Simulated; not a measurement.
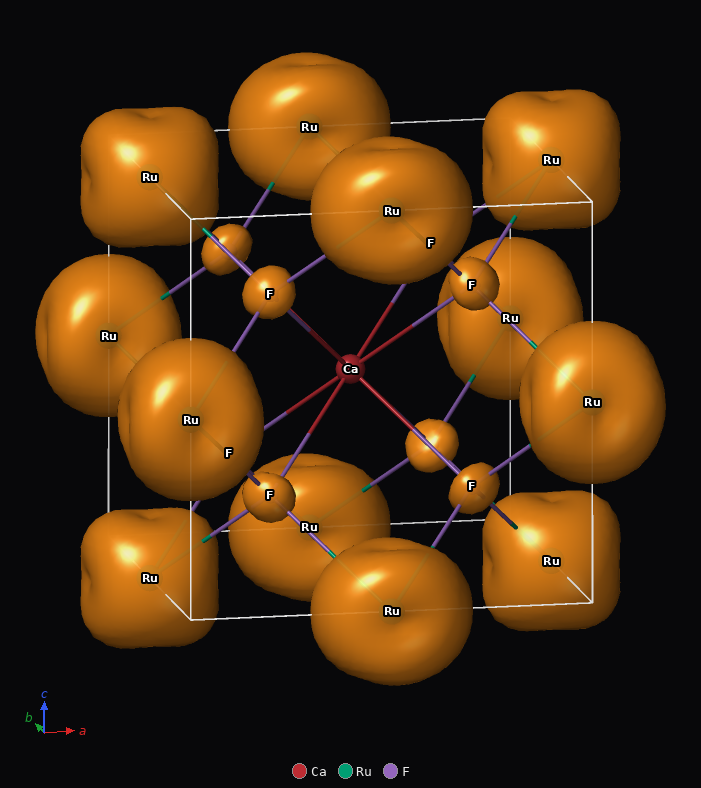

Figure. CaRu3F8. Isosurfaces of the magnetisation density (up minus down) at +0.2 (orange) and −0.2 e/Å³ (purple), seen slightly off an axis. Sticks mark near contacts.

Space group Pm-3m; a structure generated by program, which may or may not match a known phase; the SCF solution may not be the lowest one; the program warned that another magnetic order may lie lower; spin-polarised.

Level of theory: DFT PBE, scalar-relativistic, plane waves, PAW.

The density is the valence pseudo-density of a PAW calculation; it isn't the true density close to the nuclei.

**Which atoms carry the moments, and with what signs?**

The largest spin moments sit on Ru: +3.0 μB (×3) in one cell of 12 atoms, with smaller moments on other sites: F (up to +0.15 μB): parallel moments (a ferromagnetic arrangement) in this solution. The cell of the calculation (12 atoms) carries 12.0 μB of net spin moment. Only one sign reaches the isovalue.

Run time: the PBE cell relaxation behind this (12 atoms in its input) took 5.9 min (wall time) on one thread of AMD EPYC (Zen 3), with a peak memory of 0.92 GiB. The host was shared, so the time is rough. The program was a development build.
